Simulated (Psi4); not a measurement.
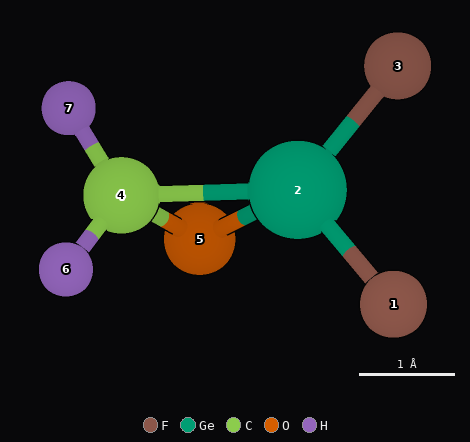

*The input geometry (ball-and-stick view, seen at a tilt; atoms are numbered from 1 in the order of the input). Sticks mark near contacts.*

Bond lengths as drawn: C–Ge 1.87 Å, C–H 1.09 Å, C–O 1.47 Å, F–Ge 1.71 Å and Ge–O 1.78 Å.

**Single-point calculation, with input and output: CH2F2GeO**

System: CH2F2GeO.
Method: HF/def2-TZVP, RHF (Psi4 1.11).

The geometry comes from this level: PBE0-D4/def2-TZVP.

Input file (job.in)
```
memory 1600 MB

molecule m {
  0 1
  F     -0.658600    -2.224500     0.108200
  Ge     0.201600    -0.763100     0.305800
  F      1.623000    -1.214000     1.136900
  C     -0.340500     0.959200    -0.183700
  O      0.441700     0.200800    -1.173400
  H     -1.374800     1.145000    -0.467700
  H      0.168700     1.828700     0.228300
  units angstrom
  symmetry c1
}

set basis def2-TZVP
set scf_type df
set diis_max_vecs 4

result = energy("scf")
print_variables()
```

Launch command:
```bash
psi4 -n 1 job.in job.out
```

The program's output
```
Psi4 1.11 release

   => Loading Basis Set <=

    Name: DEF2-TZVP
    Role: ORBITAL
    Keyword: BASIS

         ---------------------------------------------------------
                                   SCF
                              RHF Reference
                        1 Threads,   1525 MiB Core
         ---------------------------------------------------------

  ==> Geometry <==

    Molecular point group: c1
    Full point group: C1

    Geometry (in Angstrom), charge = 0, multiplicity = 1:

       Center              X                  Y                   Z               Mass
    ------------   -----------------  -----------------  -----------------  -----------------
         F           -0.905118306330    -1.491623402785    -0.068268385162    18.998403162730
         GE          -0.044918306330    -0.030223402785     0.129331614838    73.921177761000
         F            1.376481693670    -0.481123402785     0.960431614838    18.998403162730
         C           -0.587018306330     1.692076597215    -0.360168385162    12.000000000000
         O            0.195181693670     0.933676597215    -1.349868385162    15.994914619570
         H           -1.621318306330     1.877876597215    -0.644168385162     1.007825032230
         H           -0.077818306330     2.561576597215     0.051831614838     1.007825032230

  Running in c1 symmetry.

  Rotational constants: A =      0.18775  B =      0.11755  C =      0.08628 [cm^-1]
  Rotational constants: A =   5628.65034  B =   3524.18025  C =   2586.63706 [MHz]
  Nuclear repulsion =  413.712418990930814

  Charge       = 0
  Multiplicity = 1
  Electrons    = 66
  Nalpha       = 33
  Nbeta        = 33

  ==> Algorithm <==

  SCF Algorithm Type is DF.
  DIIS enabled.
  MOM disabled.
  Fractional occupation disabled.
  Guess Type is SAD.
  Energy threshold   = 1.00e-06
  Density threshold  = 1.00e-06
  Integral threshold = 1.00e-12

  ==> Primary Basis <==

  Basis Set: DEF2-TZVP
    Blend: DEF2-TZVP
    Number of shells: 68
    Number of basis functions: 184
    Number of Cartesian functions: 211
    Spherical Harmonics?: true
    Max angular momentum: 3

   => Loading Basis Set <=

    Name: (DEF2-TZVP AUX)
    Role: JKFIT
    Keyword: DF_BASIS_SCF

  ==> Integral Setup <==

  DFHelper Memory: AOs need 0.159 GiB; user supplied 1.118 GiB.
  SCF_SUBTYPE=INCORE selected. In-core MEM_DF algorithm will be used.
  Using in-core AOs.

  ==> MemDFJK: Density-Fitted J/K Matrices <==

    J tasked:                   Yes
    K tasked:                   Yes
    wK tasked:                   No
    Memory [MiB]:              1144
    Algorithm:                 Core
    Schwarz Cutoff:           1E-12
    Mask sparsity (%):       3.6744
    Fitting Condition:        1E-10

   => Auxiliary Basis Set <=

  Basis Set: (DEF2-TZVP AUX)
    Blend: DEF2-UNIVERSAL-JKFIT
    Number of shells: 172
    Number of basis functions: 608
    Number of Cartesian functions: 779
    Spherical Harmonics?: true
    Max angular momentum: 5

  Minimum eigenvalue in the overlap matrix is 7.6827986324E-04.
  Reciprocal condition number of the overlap matrix is 1.1352463568E-04.
    Using symmetric orthogonalization.

  ==> Pre-Iterations <==

  SCF Guess: Superposition of Atomic Densities via on-the-fly atomic UHF (no occupation information).

   -------------------------
    Irrep   Nso     Nmo
   -------------------------
     A        184     184
   -------------------------
    Total     184     184
   -------------------------

  ==> Iterations <==

                           Total Energy        Delta E     RMS |[F,P]|

   @DF-RHF iter SAD: -2383.81258882070233   -2.38381e+03   0.00000e+00
   @DF-RHF iter   1: -2387.30696460008903   -3.49438e+00   1.40342e-02 ADIIS/DIIS
   @DF-RHF iter   2: -2387.78150266095054   -4.74538e-01   1.12681e-02 ADIIS/DIIS
   @DF-RHF iter   3: -2388.29050807577914   -5.09005e-01   5.33169e-04 ADIIS/DIIS
   @DF-RHF iter   4: -2388.29339648406540   -2.88841e-03   1.71123e-04 ADIIS/DIIS
   @DF-RHF iter   5: -2388.29374920210785   -3.52718e-04   5.26388e-05 DIIS
   @DF-RHF iter   6: -2388.29381425232714   -6.50502e-05   1.37513e-05 DIIS
   @DF-RHF iter   7: -2388.29382154963332   -7.29731e-06   7.45740e-06 DIIS
   @DF-RHF iter   8: -2388.29382280303116   -1.25340e-06   2.97873e-06 DIIS
   @DF-RHF iter   9: -2388.29382306722437   -2.64193e-07   8.08856e-07 DIIS
  Energy and wave function converged.

  ==> Post-Iterations <==

    Orbital Energies [Eh]
    ---------------------

    Doubly Occupied:

       1A   -405.326481     2A    -52.227542     3A    -46.317418
       4A    -46.316146     5A    -46.314698     6A    -26.307121
       7A    -26.307103     8A    -20.571616     9A    -11.326935
      10A     -7.277578    11A     -5.255869    12A     -5.255026
      13A     -5.252982    14A     -1.750685    15A     -1.742625
      16A     -1.733072    17A     -1.730070    18A     -1.728915
      19A     -1.590329    20A     -1.564089    21A     -1.350200
      22A     -0.918465    23A     -0.789911    24A     -0.706651
      25A     -0.695235    26A     -0.683753    27A     -0.663473
      28A     -0.655418    29A     -0.649476    30A     -0.642747
      31A     -0.575662    32A     -0.479479    33A     -0.413851

    Virtual:

      34A      0.068624    35A      0.144646    36A      0.160609
      37A      0.171618    38A      0.197518    39A      0.212046
      40A      0.253864    41A      0.314375    42A      0.365979
      43A      0.371090    44A      0.381564    45A      0.408440
      46A      0.417450    47A      0.441333    48A      0.466342
      49A      0.484873    50A      0.506310    51A      0.552932
      52A      0.615615    53A      0.621754    54A      0.640711
      55A      0.642363    56A      0.714367    57A      0.720887
      58A      0.792212    59A      0.804231    60A      0.835624
      61A      0.838010    62A      0.854287    63A      0.894742
      64A      0.933247    65A      0.970017    66A      1.007949
      67A      1.037179    68A      1.062467    69A      1.086573
      70A      1.116901    71A      1.150744    72A      1.172793
      73A      1.181242    74A      1.201559    75A      1.286157
      76A      1.288844    77A      1.326857    78A      1.341647
      79A      1.373447    80A      1.436987    81A      1.494079
      82A      1.572359    83A      1.594114    84A      1.624549
      85A      1.759911    86A      1.786225    87A      1.851461
      88A      1.901151    89A      1.991315    90A      2.148201
      91A      2.158569    92A      2.190077    93A      2.228308
      94A      2.278644    95A      2.293924    96A      2.327912
      97A      2.363873    98A      2.398181    99A      2.471173
     100A      2.511075   101A      2.551182   102A      2.610101
     103A      2.634749   104A      2.696036   105A      2.729176
     106A      2.759193   107A      2.771135   108A      2.825724
     109A      2.892829   110A      2.897294   111A      2.949616
     112A      2.980237   113A      3.014263   114A      3.102302
     115A      3.172849   116A      3.177599   117A      3.249233
     118A      3.258108   119A      3.284855   120A      3.388681
     121A      3.419873   122A      3.553115   123A      3.575855
     124A      3.609002   125A      3.713123   126A      3.737049
     127A      3.781998   128A      3.790919   129A      3.816522
     130A      3.843330   131A      3.846855   132A      3.964984
     133A      3.993586   134A      4.009701   135A      4.029796
     136A      4.452636   137A      4.479259   138A      4.485830
     139A      4.675068   140A      4.754369   141A      4.920644
     142A      5.412435   143A      5.524315   144A      5.678973
     145A      5.700900   146A      5.755029   147A      5.760348
     148A      6.100147   149A      6.106876   150A      6.344765
     151A      6.936851   152A      7.045335   153A      7.102243
     154A      7.184038   155A      7.335308   156A      7.370120
     157A      7.374739   158A      7.383752   159A      7.384978
     160A      7.385228   161A      7.389311   162A      7.396420
     163A      7.419730   164A      7.422865   165A      7.441264
     166A      7.463968   167A      7.465054   168A      7.515677
     169A      7.556152   170A      7.790082   171A      8.874378
     172A      8.897792   173A      8.912020   174A      8.938642
     175A      9.135928   176A      9.157626   177A      9.198745
     178A      9.248921   179A      9.489050   180A      9.507941
     181A     23.185389   182A     45.321124   183A     58.749986
     184A     58.782031

    Final Occupation by Irrep:
              A
    DOCC [    33 ]
    NA   [    33 ]
    NB   [    33 ]

  @DF-RHF Final Energy: -2388.29382306722437

   => Energetics <=

    Nuclear Repulsion Energy =            413.7124189909308143
    One-Electron Energy =               -4153.7704327595647555
    Two-Electron Energy =                1351.7641907014092340
    Total Energy =                      -2388.2938230672243662

Computation Completed

Properties will be evaluated at   0.000000,   0.000000,   0.000000 [a0]

Properties computed using the SCF density matrix

 Multipole Moments:

 ------------------------------------------------------------------------------------
     Multipole            Electronic (a.u.)      Nuclear  (a.u.)        Total (a.u.)
 ------------------------------------------------------------------------------------

 L = 1.  Multiply by 2.5417464519 to convert [e a0] to [Debye]
 Dipole X            :          0.9692478           -1.6155424           -0.6462946
 Dipole Y            :         -5.5064810            6.3106561            0.8041752
 Dipole Z            :          3.2594870           -2.6157843            0.6437028
 Magnitude           :                                                    1.2160377

 ------------------------------------------------------------------------------------

	total time  =          2 seconds =       0.03 minutes

  Variable Map:
  ----------------------------------------------------------------------------
  "CURRENT ENERGY"           =>   -2388.293823067224
  "CURRENT REFERENCE ENERGY" =>   -2388.293823067224
  "DD SOLVATION ENERGY"      =>       0.000000000000
  "HF KINETIC ENERGY"        =>    2387.887233793153
  "HF POTENTIAL ENERGY"      =>   -4776.181056860377
  "HF TOTAL ENERGY"          =>   -2388.293823067224
  "HF VIRIAL RATIO"          =>       2.000170271556
  "NUCLEAR REPULSION ENERGY" =>     413.712418990931
  "ONE-ELECTRON ENERGY"      =>   -4153.770432759565
  "PCM POLARIZATION ENERGY"  =>       0.000000000000
  "PE ENERGY"                =>       0.000000000000
  "SCF ITERATION ENERGY"     =>   -2388.293823067224
  "SCF ITERATIONS"           =>       9.000000000000
  "SCF TOTAL ENERGY"         =>   -2388.293823067224
  "TWO-ELECTRON ENERGY"      =>    1351.764190701409

  Array Variable Map:
  ----------------------------------------------------------------------------
  "CURRENT DIPOLE"           =>      -0.646294560904 ... 0.643702766244 1 by 3
  "SCF DIPOLE"               =>      -0.646294560904 ... 0.643702766244 1 by 3
  "SCF TOTAL ENERGIES"       =>   -2383.812588820702 ... -2388.293823067224 1 by 10

    Psi4 run time: 0:00:02.15
```

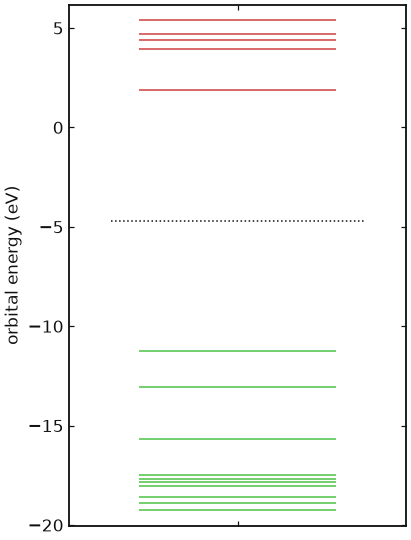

*Orbital energies near the frontier; the dotted line parts filled from empty levels, and levels within 0.02 eV of each other stand side by side.*

Highest filled −11.26 eV, lowest empty 1.87 eV, 13.13 eV apart.

Summary

| quantity | value |
| --- | --- |
| outcome | converged |
| total energy | −2388.293823 hartree |
| basis functions | 184 |
| HOMO | −11.26 eV |
| LUMO | 1.87 eV |
| dipole moment | 3.09 D |
| hardware | 1 thread of INTEL XEON PLATINUM @ 2.30GHz (Emerald Rapids), 24 GiB of memory available, shared host |
| wall time | 2.9 s |
| peak memory | 0.4 GiB |
